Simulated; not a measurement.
## Electronic structure of H$_{5}$OPSi in real space

Input file:

```
crystal:
  periodic: [false, false, false]
  atoms:
    - { symbol: O, position_ang: [-1.0514, 0.4096, -1.4935] }
    - { symbol: P, position_ang: [-0.3424, 1.1656, -0.2643] }
    - { symbol: Si, position_ang: [0.4805, -0.6007, 0.8049] }
    - { symbol: H, position_ang: [-1.9844, 0.3451, -1.3234] }
    - { symbol: H, position_ang: [0.8581, 1.5323, -0.9442] }
    - { symbol: H, position_ang: [1.3914, -0.1024, 1.9121] }
    - { symbol: H, position_ang: [1.3189, -1.4388, -0.1228] }
    - { symbol: H, position_ang: [-0.5787, -1.3679, 1.3753] }
basis:
  gaussian: { orbitals: def2-SVP }
hamiltonian:
  xc: { name: BHLYP }
  dispersion: d4
relax:
  f_tol: 0.02
  max_steps: 50
output:
  orbitals: {}
```

Launched as:

```sh
dft run input.yaml --threads 1 --pin off --max-ram 2048MiB --backend cpu --events-out ev --progress --plain --runs-dir out
```

The fields are those of the run's last geometry, not of the input's.

Method: RKS BHLYP-D4/def2-SVP.

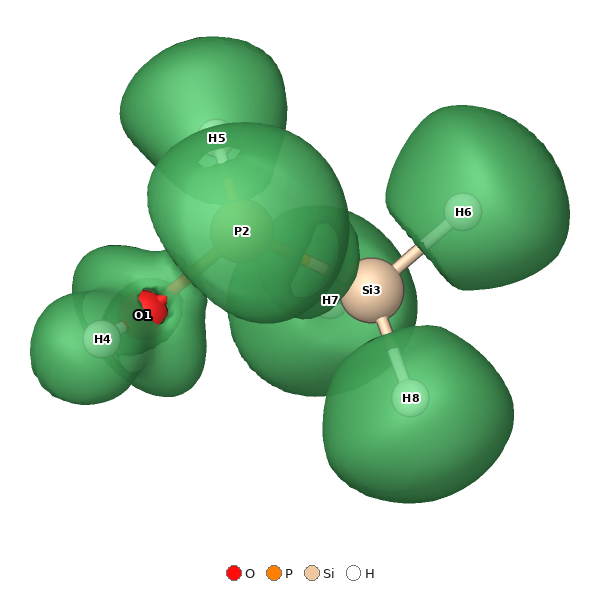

Figure 1. Isosurface of the electron localisation function at 0.75 (green), seen at a tilt. Core shells and regions of very low density are left out.

**Where are the electrons localised?**

The surface consists of three regions around hydrogen nuclei, one joined region spread over several atoms (H, O), in which their bonds and any lone pairs are merged and one joined region spread over several atoms (H, P), in which their bonds and any lone pairs are merged.


P–O (1.67 Å): the ELF peaks at about 0.85 between the atoms (a shared but strongly polarised pair). Si–P (2.27 Å): the ELF peaks at about 1 between the atoms; localised, covalent bonding.

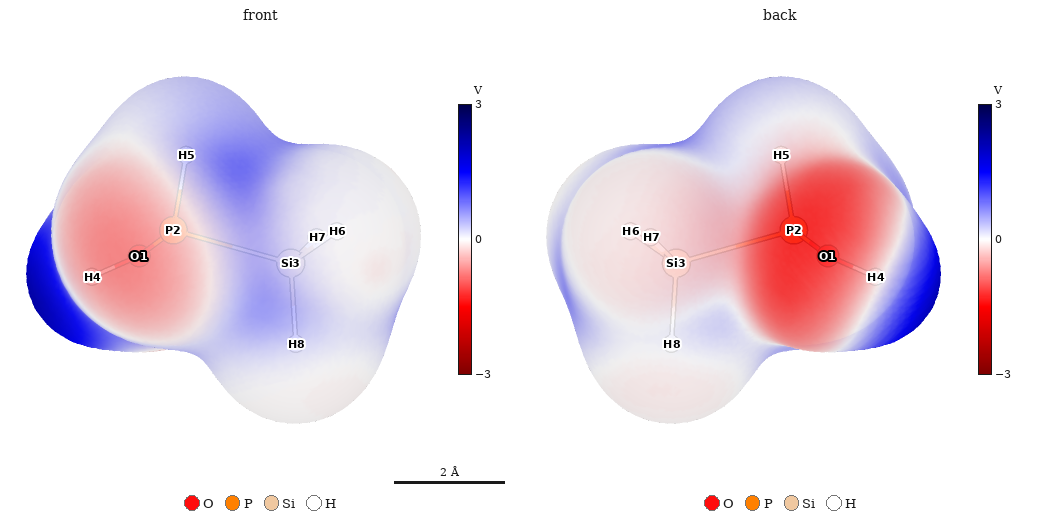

Figure 2. The electrostatic potential painted on the density surface at 0.001 e/bohr³, seen from the front and from behind; the colour scale runs from red (negative) to blue (positive).

**Which sites attract a positive test charge, and which a negative one?**

A positive charge is drawn to the negative regions and a negative charge to the positive ones. The most negative region (about −1.3 V, or −30 kcal/mol for a unit charge) lies over O1, the most positive (about +2.1 V, or +48 kcal/mol for a unit charge) over H4. O1 is a likely acceptor of a hydrogen bond.

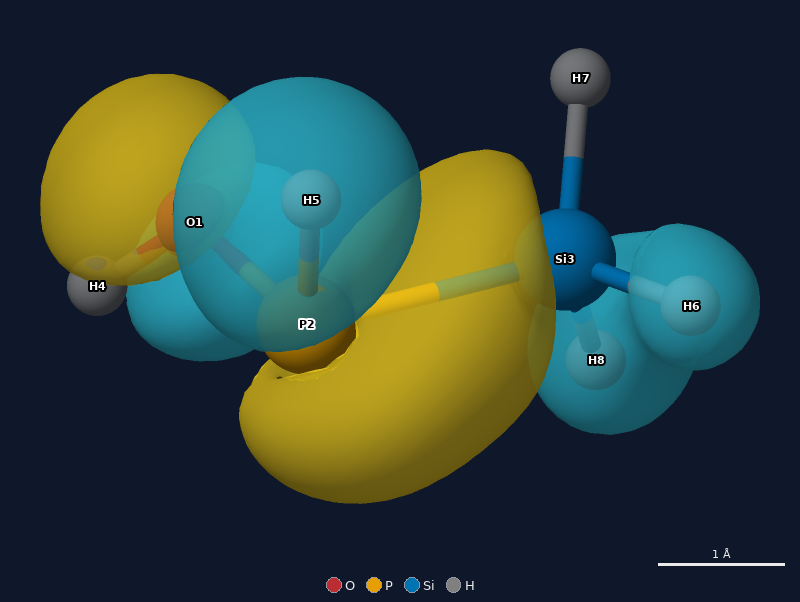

Figure 3. The HOMO−1 at ±0.1 Å⁻³ᐟ² (yellow and cyan are the two phases), seen from one side.

**Where does this orbital lie, and at what energy?**

By Hirshfeld shares it lies mainly on O1 (about 30 %), P2 (about 30 %), Si3 (about 15 %) and H5 (about 15 %). Its energy is −9.50 eV.

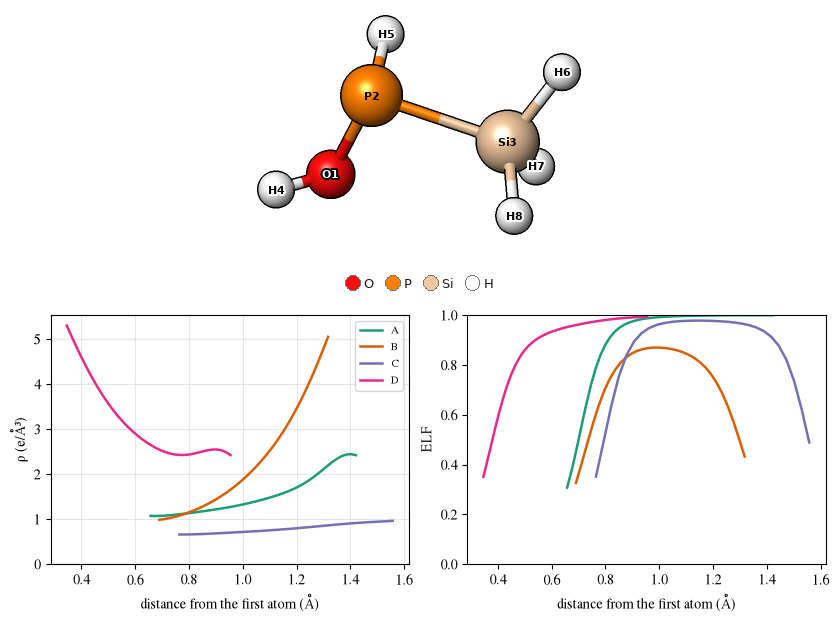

Figure 4. Electron density and ELF along straight lines between neighbouring atoms. The curves leave out the atomic cores. The structure is drawn too.

**Which curve belongs to which contact (O–H, P–H, P–O and Si–P)? The first atom named is at distance zero.**

Curve A: P–H (1.42 Å): ρ at the midpoint is about 1.1 e/Å³; the ELF climbs to about 1 towards the hydrogen, as it does in any bond to H. Curve B: P–O (1.67 Å): ρ at the midpoint is about 1.2 e/Å³; the ELF peaks at about 0.85 between the atoms; a polar covalent bond. Curve C: Si–P (2.27 Å): ρ is about 0.76 e/Å³ halfway, with its minimum of 0.66 e/Å³ about 0.8 Å from Si; the ELF peaks at about 1 between the atoms; localised, covalent bonding. Curve D: O–H (0.95 Å): ρ at the midpoint is about 3.8 e/Å³; the ELF climbs to about 1 towards the hydrogen; an ordinary covalent bond to hydrogen.

Cost: the BHLYP-D4/def2-SVP relaxation behind this (8 atoms in its input) took 25 s of wall time on one thread of Arm Neoverse V2, with a peak memory of 0.16 GiB. The host was shared, and the program was a development build.
